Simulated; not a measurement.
## SiH₅SF: nudged elastic band

- system: SiH₅SF
- method: RKS LDA/6-31G*

One setting was made poor on purpose. It belongs to a series of runs on one base structure; here: band between the two ends. Figures and captions count atoms from 1; the log counts them from 0 in places.

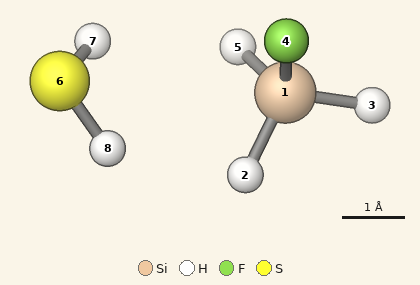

Figure 1. The input geometry (ball-and-stick view, seen at a tilt; atoms are numbered from 1 in the order of the input). Bond lengths as drawn: F–Si 1.60 Å, H–S 1.36 Å and H–Si 1.50 Å.

Input:
```yaml
crystal:
  periodic: [false, false, false]
  atoms:
    - { symbol: Si, position_ang: [0.292012, 0.073019, -0.116736] }
    - { symbol: H, position_ang: [0.250587, 0.085749, 1.385517] }
    - { symbol: H, position_ang: [1.704616, -0.145598, -0.569176] }
    - { symbol: F, position_ang: [-0.233856, 1.471806, -0.697615] }
    - { symbol: H, position_ang: [-0.570915, -1.052118, -0.612277] }
    - { symbol: S, position_ang: [-3.140865, -0.034589, 1.28869] }
    - { symbol: H, position_ang: [-2.792262, -0.951015, 0.341428] }
    - { symbol: H, position_ang: [-1.947318, -0.194754, 1.928668] }
basis:
  gaussian: { orbitals: "6-31G*" }
hamiltonian:
  xc: lda
neb:
  order_check: false
  images: 5
  f_tol: 0.2
  max_iterations: 60
  final_atoms:
    - { symbol: Si, position_ang: [-0.47921061, -0.10639726, -0.50844152] }
    - { symbol: H, position_ang: [0.01049619, 0.22189725, 2.48926667] }
    - { symbol: H, position_ang: [0.68317779, -0.24632227, 0.42135744] }
    - { symbol: F, position_ang: [-0.44280545, 1.36202592, -1.16340024] }
    - { symbol: H, position_ang: [-0.46353613, -1.09313961, -1.63395408] }
    - { symbol: S, position_ang: [-2.20060415, -0.43733876, 0.6856687] }
    - { symbol: H, position_ang: [-3.01597029, -0.70207034, -0.3769373] }
    - { symbol: H, position_ang: [-0.52954835, 0.25384505, 3.03493933] }
  initial_path:
    images:
      - { positions_ang: [[0.292012, 0.073019, -0.116736], [0.250587, 0.085749, 1.385517], [1.704616, -0.145598, -0.569176], [-0.233856, 1.471806, -0.697615], [-0.570915, -1.052118, -0.612277], [-3.140865, -0.034589, 1.28869], [-2.792262, -0.951015, 0.341428], [-1.947318, -0.194754, 1.928668]] }
      - { positions_ang: [[0.19644797, 0.04660608, -0.07439956], [0.16090348, 0.05742593, 1.53037918], [1.59919897, -0.10249818, -0.53203678], [-0.39882174, 1.41239047, -0.64305998], [-0.60830138, -1.09987028, -0.56832453], [-2.87360491, -0.01703225, 1.11084122], [-2.89215516, -0.91792405, 0.21339867], [-1.62166824, -0.12659774, 1.91170077]] }
      - { positions_ang: [[0.10088394, 0.02019316, -0.03206311], [0.07121996, 0.02910286, 1.67524135], [1.49378194, -0.05939835, -0.49489756], [-0.56378747, 1.35297494, -0.58850495], [-0.64568776, -1.14762256, -0.52437205], [-2.60634482, 0.00052451, 0.93299244], [-2.99204832, -0.88483309, 0.08536933], [-1.29601847, -0.05844147, 1.89473354]] }
      - { positions_ang: [[0.00531992, -0.00621976, 0.01027333], [-0.01846355, 0.00077979, 1.82010353], [1.38836491, -0.01629853, -0.45775834], [-0.72875321, 1.29355942, -0.53394993], [-0.68307414, -1.19537483, -0.48041958], [-2.33908473, 0.01808126, 0.75514367], [-3.09194149, -0.85174214, -0.04266], [-0.97036871, 0.00971479, 1.87776632]] }
      - { positions_ang: [[-0.15619026, -0.03961226, -0.16263162], [-0.00881031, 0.07448561, 2.04315791], [1.15330254, -0.09297311, -0.16471975], [-0.63343729, 1.31638158, -0.7437667], [-0.60989481, -1.16129642, -0.86493108], [-2.29292454, -0.13372541, 0.73198534], [-3.06661775, -0.80185154, -0.15408577], [-0.82342859, 0.09109155, 2.26349065]] }
      - { positions_ang: [[-0.31770043, -0.07300476, -0.33553657], [0.00084294, 0.14819143, 2.26621229], [0.91824017, -0.16964769, 0.12831885], [-0.53812137, 1.33920375, -0.95358347], [-0.53671547, -1.12721802, -1.24944258], [-2.24676435, -0.28553209, 0.70882702], [-3.04129402, -0.75196094, -0.26551153], [-0.67648847, 0.1724683, 2.64921499]] }
      - { positions_ang: [[-0.47921061, -0.10639726, -0.50844152], [0.01049619, 0.22189725, 2.48926667], [0.68317779, -0.24632227, 0.42135744], [-0.44280545, 1.36202592, -1.16340024], [-0.46353613, -1.09313961, -1.63395408], [-2.20060415, -0.43733876, 0.6856687], [-3.01597029, -0.70207034, -0.3769373], [-0.52954835, 0.25384505, 3.03493933]] }
```

Machine: 1 thread of Arm Neoverse V1, 24 GiB of memory available, shared host.

Launched with:
```bash
dft run input.yaml --threads 1 --pin off --max-ram 2048MiB --backend cpu --events-out ev --progress --plain --runs-dir out
```

The program's output:
```
Engine: dft, aarch64-unknown-linux-gnu
Functional definition: SPW92
  exchange = slater_x
  correlation = pw_c
776 factors; their error is unknown
mean field evaluation 1: about -21421.3524 eV, gradient 3.0e1 eV
mean field evaluation 2: about -21417.8206 eV, gradient 5.8e1 eV
mean field evaluation 4: about -21423.1344 eV, gradient 2.2e0 eV
mean field evaluation 8: about -21423.0897 eV, gradient 1.9e-2 eV
mean field -21423.08967971 eV, -787.2840246375 hartree, gradient 5.9e-5 eV, S^2 0.000000; 0 other end points of the search recorded, 0 dependent functions left out
the calculation of the forces begins
reference -21423.08971347 eV, -787.2840258783 hartree; 22, 22 occupied and 41, 41 virtual orbitals, 776 factors
776 factors; their error is unknown
mean field evaluation 16: about -21418.7188 eV, gradient 5.7e1 eV
mean field -21423.68608416 eV, -787.3059420970 hartree, gradient 3.1e-5 eV, S^2 0.000000; 0 other end points of the search recorded, 0 dependent functions left out
[... from here on the field's lines of each further geometry are left out, up to the last ...]
NEB iter   1: max|band force component| = 6.591e0 eV/Å  barrier→ = 3.3397 eV  barrier← = 3.9361 eV  Δτ_max = 0.2000 Å  (169 SCF iters)
NEB iter   2: max|band force component| = 3.142e0 eV/Å  barrier→ = 2.2363 eV  barrier← = 2.8327 eV  Δτ_max = 0.2000 Å  (145 SCF iters)
NEB iter   3: max|band force component| = 9.303e-1 eV/Å  barrier→ = 1.6483 eV  barrier← = 2.2447 eV  Δτ_max = 0.2000 Å  (140 SCF iters)
NEB iter   4: max|band force component| = 1.254e0 eV/Å  barrier→ = 1.2372 eV  barrier← = 1.8336 eV  Δτ_max = 0.1009 Å  (134 SCF iters)
NEB iter   5: max|band force component| = 5.968e-1 eV/Å  barrier→ = 1.3180 eV  barrier← = 1.9144 eV  Δτ_max = 0.1994 Å  (130 SCF iters)
NEB iter   6: max|band force component| = 9.422e-1 eV/Å  barrier→ = 1.4118 eV  barrier← = 2.0082 eV  Δτ_max = 0.1014 Å  (135 SCF iters)
NEB iter   7: max|band force component| = 6.289e-1 eV/Å  barrier→ = 1.4005 eV  barrier← = 1.9970 eV  CI = image 2  Δτ_max = 0.1979 Å  (129 SCF iters)
NEB iter   8: max|band force component| = 3.862e-1 eV/Å  barrier→ = 1.4733 eV  barrier← = 2.0697 eV  CI = image 2  Δτ_max = 0.1008 Å  (136 SCF iters)
NEB iter   9: max|band force component| = 3.596e-1 eV/Å  barrier→ = 1.4500 eV  barrier← = 2.0464 eV  CI = image 2  Δτ_max = 0.0992 Å  (128 SCF iters)
NEB iter  10: max|band force component| = 2.919e-1 eV/Å  barrier→ = 1.4364 eV  barrier← = 2.0328 eV  CI = image 2  Δτ_max = 0.1003 Å  (133 SCF iters)
the calculation of the forces begins
reference -21423.67148860 eV, -787.3054057199 hartree; 22, 22 occupied and 41, 41 virtual orbitals, 776 factors
776 factors; their error is unknown
mean field evaluation 544: about -21421.6996 eV, gradient 2.7e0 eV
mean field -21421.66483218 eV, -787.2316624568 hartree, gradient 1.0e-5 eV, S^2 0.000000; 1 other end points of the search recorded, 0 dependent functions left out
the calculation of the forces begins
reference -21421.66486377 eV, -787.2316636177 hartree; 22, 22 occupied and 41, 41 virtual orbitals, 776 factors
NEB iter  11: max|band force component| = 1.508e-1 eV/Å  barrier→ = 1.4248 eV  barrier← = 2.0213 eV  CI = image 2  Δτ_max = 0.0000 Å  (256 SCF iters)
```

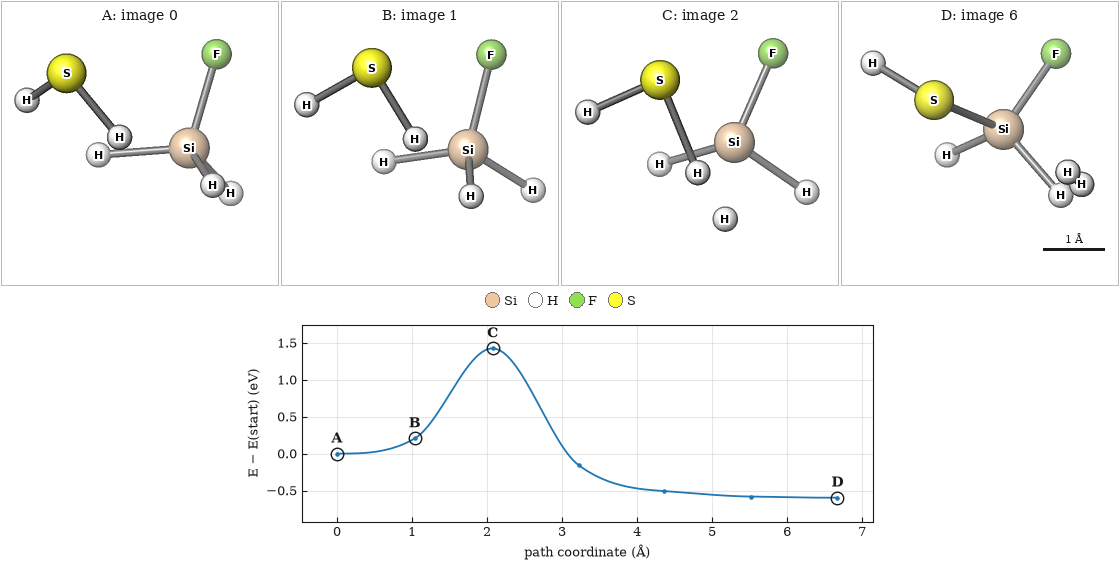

Figure 2. Images of the last band (counted from 0; ball-and-stick, seen at a tilt) above the energy along the path; the line is a cubic interpolation that uses the forces. The highest image is number 2, 1.425 eV above the start and 2.021 eV above the end (the climbing image); the end lies 0.596 eV below the start. The path is 6.67 Å long. The band converged in 11 iterations.

```
Total energy: -21421.66486377 eV, -787.2316636177 hartree
Atom 0 at    -0.214629     0.078081    -0.080371 Å, force    -0.038233     0.037658     0.089745 eV/Å
Atom 1 at    -0.101644    -0.533952     1.528170 Å, force    -0.030582     0.052242    -0.075825 eV/Å
Atom 2 at     1.267644     0.275204     0.101097 Å, force    -0.033159     0.025676     0.023585 eV/Å
Atom 3 at    -0.494674     1.404069    -0.966416 Å, force     0.018263    -0.125751     0.014070 eV/Å
Atom 4 at    -0.518194    -1.234378    -0.728758 Å, force    -0.007587     0.021940    -0.004157 eV/Å
Atom 5 at    -2.466961     0.381523     0.874317 Å, force     0.027858     0.025606     0.045557 eV/Å
Atom 6 at    -2.802788    -0.916656     0.624159 Å, force    -0.000757     0.006228    -0.037249 eV/Å
Atom 7 at    -1.106755    -0.201391     1.596300 Å, force     0.064197    -0.043599    -0.055725 eV/Å
Dipole moment:     0.050560    -0.431944     0.138685 e Å
this run last wrote the band of iteration 11 to [file]
```

The last band as extended XYZ (Å, eV, eV/Å):
```
8
Properties=species:S:1:pos:R:3:forces:R:3 image=0 energy=-21423.08968
Si    0.2920    0.0730   -0.1167    0.0021  -0.0001  -0.0006
H     0.2506    0.0857    1.3855   -0.0015   0.0015   0.0032
H     1.7046   -0.1456   -0.5692    0.0038  -0.0023  -0.0007
F    -0.2339    1.4718   -0.6976   -0.0022   0.0028  -0.0007
H    -0.5709   -1.0521   -0.6123   -0.0034  -0.0011  -0.0012
S    -3.1409   -0.0346    1.2887    0.0229  -0.0247  -0.0142
H    -2.7923   -0.9510    0.3414   -0.0106   0.0192   0.0163
H    -1.9473   -0.1948    1.9287   -0.0111   0.0047  -0.0022
8
Properties=species:S:1:pos:R:3:forces:R:3 image=1 energy=-21422.88357
Si    0.1479    0.0019   -0.0977    0.2152  -0.0382  -0.0190
H     0.0272   -0.2787    1.3869    0.1135   0.1769  -0.1039
H     1.6182    0.1344   -0.2670    0.2579  -0.0849  -0.2463
F    -0.4870    1.3694   -0.6493    0.0526  -0.0701   0.2097
H    -0.4405   -1.1822   -0.8048    0.0507   0.0281  -0.0216
S    -2.7903    0.2725    1.0994   -0.3030  -0.1272   0.1014
H    -2.9193   -0.9912    0.6053   -0.0783   0.0158  -0.0013
H    -1.5942   -0.0736    1.6759   -0.3085   0.0997   0.0810
8
Properties=species:S:1:pos:R:3:forces:R:3 image=2 energy=-21421.66483
Si   -0.2146    0.0781   -0.0804   -0.0382   0.0377   0.0897
H    -0.1016   -0.5340    1.5282   -0.0306   0.0522  -0.0758
H     1.2676    0.2752    0.1011   -0.0332   0.0257   0.0236
F    -0.4947    1.4041   -0.9664    0.0183  -0.1258   0.0141
H    -0.5182   -1.2344   -0.7288   -0.0076   0.0219  -0.0042
S    -2.4670    0.3815    0.8743    0.0279   0.0256   0.0456
H    -2.8028   -0.9167    0.6242   -0.0008   0.0062  -0.0372
H    -1.1068   -0.2014    1.5963    0.0642  -0.0436  -0.0557
8
Properties=species:S:1:pos:R:3:forces:R:3 image=3 energy=-21423.24466
Si   -0.4621    0.2119   -0.3258   -0.3433   0.1302  -0.3164
H    -0.0269   -0.7175    1.9733    0.0475  -0.1995   0.3317
H     0.8386    0.4584    0.3688   -0.1956   0.1836   0.2418
F    -0.4994    1.3185   -1.4861    0.1087  -0.0990  -0.2898
H    -0.4485   -1.2119   -0.7976   -0.0175   0.0215  -0.1136
S    -2.4007    0.4875    0.5983   -0.0115   0.0099  -0.1031
H    -2.6844   -0.8518    0.6868    0.1126   0.2156  -0.0201
H    -0.7545   -0.4426    1.9309    0.2991  -0.2623   0.2696
8
Properties=species:S:1:pos:R:3:forces:R:3 image=4 energy=-21423.59773
Si   -0.5383    0.1874   -0.5284   -0.1053  -0.0701  -0.1126
H     0.1680   -0.5420    2.7045    0.0036  -0.0218   0.0511
H     0.5996    0.4920    0.3877    0.0174   0.0950  -0.0113
F    -0.4949    1.2226   -1.7548    0.0514   0.0215   0.0078
H    -0.4665   -1.2049   -1.0795    0.0014  -0.0137   0.0522
S    -2.3858    0.3761    0.5259    0.0409  -0.0547   0.0580
H    -2.7765   -0.8971    0.2356   -0.0316   0.0493  -0.0576
H    -0.5435   -0.3815    2.4575    0.0222  -0.0056   0.0123
8
Properties=species:S:1:pos:R:3:forces:R:3 image=5 energy=-21423.67146
Si   -0.5166    0.0030   -0.5688   -0.0592   0.0222  -0.0567
H     0.2202    0.0129    2.9719   -0.0045   0.0073   0.0121
H     0.6053    0.2351    0.3835    0.0501  -0.0085   0.0482
F    -0.5708    1.2188   -1.6186    0.0011   0.0098  -0.0234
H    -0.3918   -1.2580   -1.3633    0.0162  -0.0223  -0.0135
S    -2.2457   -0.0936    0.6568    0.0088  -0.0087   0.0475
H    -3.0519   -0.6486   -0.2921   -0.0109   0.0033  -0.0158
H    -0.4868   -0.2171    2.7792   -0.0015  -0.0030   0.0016
8
Properties=species:S:1:pos:R:3:forces:R:3 image=6 energy=-21423.68608
Si   -0.4792   -0.1064   -0.5084   -0.0055   0.0069   0.0140
H     0.0105    0.2219    2.4893   -0.0096  -0.0004   0.0210
H     0.6832   -0.2463    0.4214    0.0006   0.0007  -0.0083
F    -0.4428    1.3620   -1.1634    0.0007  -0.0055  -0.0075
H    -0.4635   -1.0931   -1.6340    0.0115  -0.0001  -0.0024
S    -2.2006   -0.4373    0.6857   -0.0152  -0.0150  -0.0237
H    -3.0160   -0.7021   -0.3769    0.0001   0.0112   0.0156
H    -0.5295    0.2538    3.0349    0.0175   0.0023  -0.0087
```

Key numbers:

```csv
quantity,value
outcome,converged
"highest image above the start",1.425 eV
"highest image above the end",2.021 eV
wall time,70 s
peak memory,0.11 GiB
```

A deliberately poor setting: loose force. Whether the highest image is a saddle point, and of what order, was not checked.
